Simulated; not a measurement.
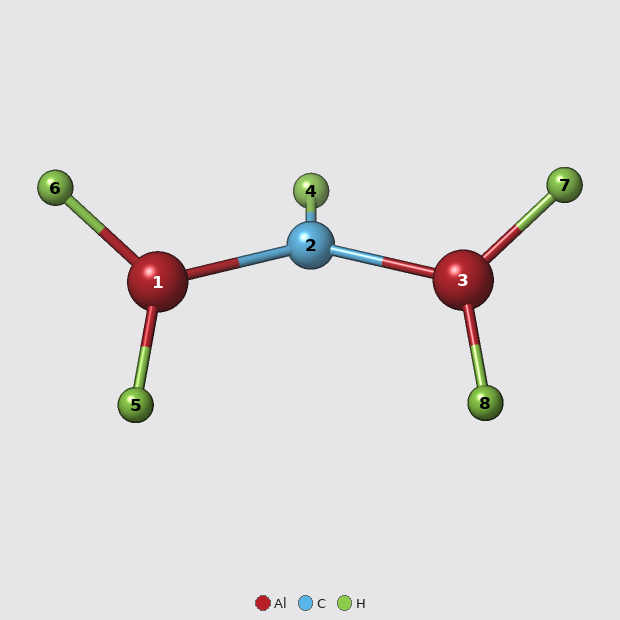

Numbered structure. The species is neutral and a spin doublet. The geometry was computed by an optimisation with PBE-D4/def2-SVP. No frequency run is at hand to confirm it as a minimum.

What are the angles Al1–C2–Al3, Al1–C2–H4, C2–Al1–H6, C2–Al1–H5, H5–Al1–H6?

```json
{"angle": "Al1–C2–Al3", "degrees": "129.2"}
{"angle": "Al1–C2–H4", "degrees": "115.2"}
{"angle": "C2–Al1–H6", "degrees": "120.2"}
{"angle": "C2–Al1–H5", "degrees": "119.6"}
{"angle": "H5–Al1–H6", "degrees": "120.2"}
```

Cost: the run behind this (8 atoms in its input) took 34 s of wall time on 2 threads of Arm Neoverse V2. The host was shared, so the time is rough. The program was a development build.
